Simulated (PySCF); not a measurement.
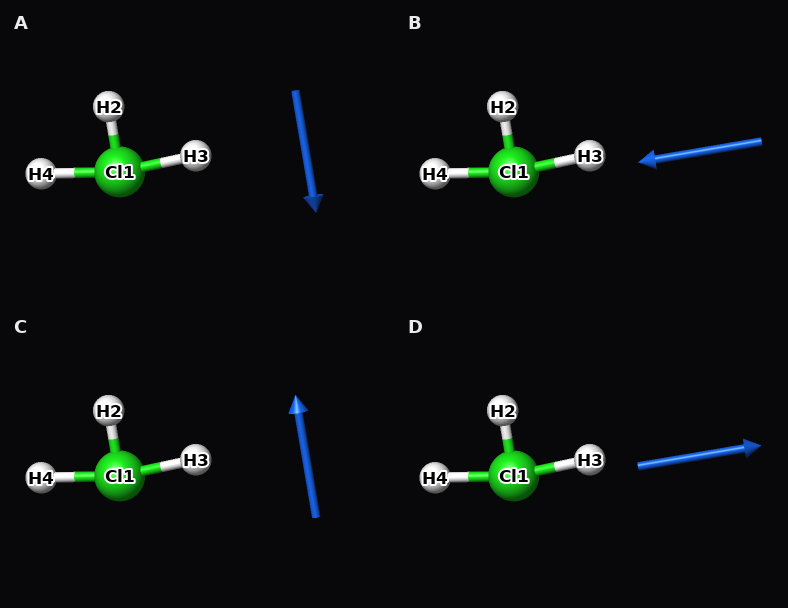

The same molecule four times, each with an arrow. The geometry was computed by an optimisation with PBE0/def2-TZVP. Properties computed with RKS-based PBE0, Cl def2-TZVP, H def2-TZVP; non-relativistic; density fitting (PySCF 2.14.0).

Which arrow points along the dipole moment, from the negative to the positive end?

Answer. C. The dipole moment is 1.10 D; it points from the side of Cl1, H3, H4 to the side of H2 (the outermost atoms at the two ends).

Time and hardware: the PySCF run behind this (4 atoms in its input) took 5 s on 4 threads (processor not recorded).
